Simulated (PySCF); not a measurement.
# MP2/def2-TZVP run of C4H2S (SMILES C#CC=C=S)

Aim: the vertical ionisation energy of C4H2S at MP2/def2-TZVP, from 2 runs. Input form: a Python script.

The calculation is run with PySCF 2.14.0.

## 1. The system as given

C4H2S: 7 atoms, total charge 0, spin state singlet. SMILES: `C#CC=C=S`. Geometry: relaxed at GFN2-xTB.

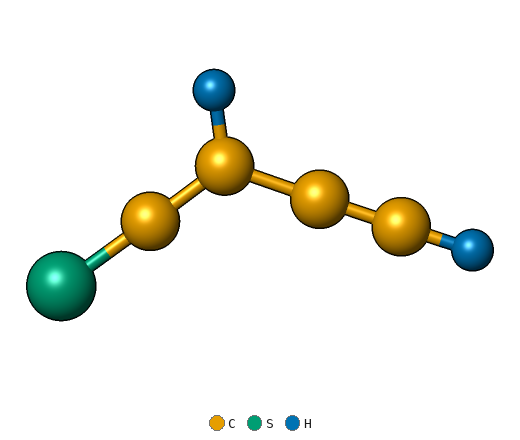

Viewed from a chosen angle; carbon amber, sulfur teal, hydrogen blue.

## 2. A single-point energy at MP2/def2-TZVP

File mol.xyz:

```xyz
7

C     -1.319430     0.589220     1.307380
C     -0.437110     0.099800     0.656130
C      0.607890    -0.476020    -0.091710
C      0.853290    -0.177860    -1.340010
S      1.161160     0.165800    -2.823500
H     -2.094770     1.004240     1.877480
H      1.228970    -1.205180     0.414230
```

File calc.py:

```python
from pyscf import gto, mp

mol = gto.M(
    atom='mol.xyz',
    spin=0,
    max_memory=1860,
    basis='def2-tzvp',
    verbose=3,
)

hf = mol.RHF()
hf.conv_tol = 1e-10
hf.kernel()
if not hf.converged:
    hf = hf.newton().run(hf.mo_coeff, hf.mo_occ)

pt = mp.MP2(hf, frozen=9).run()
energy = pt.e_tot
print('Final energy', energy)
```

Command:

```sh
$ OMP_NUM_THREADS=1 python calc.py
```

Log:

```text
converged SCF energy = -550.113215682446
E(RMP2) = -550.874750249471  E_corr = -0.761534567025599
E(SCS-RMP2) = -550.859362774805  E_corr = -0.746147092359206
Final energy -550.8747502494712
```

It took 23 s on 1 thread of Arm Neoverse V1, shared host; peak memory 1.2 GiB.

## 3. The doublet cation

File input.xyz:

```xyz
7
C4H2S
C     -1.319430     0.589220     1.307380
C     -0.437110     0.099800     0.656130
C      0.607890    -0.476020    -0.091710
C      0.853290    -0.177860    -1.340010
S      1.161160     0.165800    -2.823500
H     -2.094770     1.004240     1.877480
H      1.228970    -1.205180     0.414230
```

File job.py:

```python
from pyscf import gto, mp

mol = gto.M(
    atom='input.xyz',
    charge=1,
    spin=1,
    basis='def2-tzvp',
    max_memory=1860,
    verbose=3,
)

mf = mol.UHF()
mf.conv_tol = 1e-10
mf.kernel()
if not mf.converged:
    mf = mf.newton().run(mf.mo_coeff, mf.mo_occ)

pt = mp.MP2(mf, frozen=9).run()
e_final = pt.e_tot
print('E(%s) = %.9f' % ('MP2', e_final))
```

Command:

```sh
$ OMP_NUM_THREADS=1 python job.py
```

Log:

```text
converged SCF energy = -549.842722446963  <S^2> = 1.2160719  2S+1 = 2.4216291
E(UMP2) = -550.530086675545  E_corr = -0.687364228582207
E(SCS-UMP2) = -550.513691250358  E_corr = -0.670968803395086
E(MP2) = -550.530086676
```

Wall time 80 s (1 thread of Arm Neoverse V1, shared host); peak memory 1.8 GiB.

## 4. Results

Level: MP2/def2-TZVP, 9 core orbitals frozen.

| quantity | value |
| --- | --- |
| singlet C4H2S: total energy | -550.87475 Eh |
| singlet C4H2S: dipole moment (Hartree–Fock density) | 0.74 D |
| singlet C4H2S: HOMO energy (Hartree–Fock orbitals) | -8.68 eV |
| singlet C4H2S: LUMO energy (Hartree–Fock orbitals) | 1.29 eV |
| singlet C4H2S: HOMO–LUMO gap (Hartree–Fock orbitals) | 9.97 eV |
| singlet C4H2S: correlation energy (9 core orbitals frozen) | -761.5 mEh |
| doublet cation: total energy | -550.53009 Eh |
| doublet cation: HOMO energy (Hartree–Fock orbitals) (highest over α and β) | -15.96 eV |
| doublet cation: LUMO energy (Hartree–Fock orbitals) (lowest over α and β) | -6.25 eV |
| doublet cation: correlation energy (9 core orbitals frozen) | -687.4 mEh |
| doublet cation: ⟨S²⟩ of the reference determinant | 1.216 |
| vertical ionisation energy (to the doublet cation) | 9.379 eV |

**Reading.** Removing an electron at fixed nuclei costs 9.38 eV (216 kcal/mol). ⟨S²⟩ (doublet cation) is 1.22 where a pure doublet has 0.75: the reference is spin-contaminated.
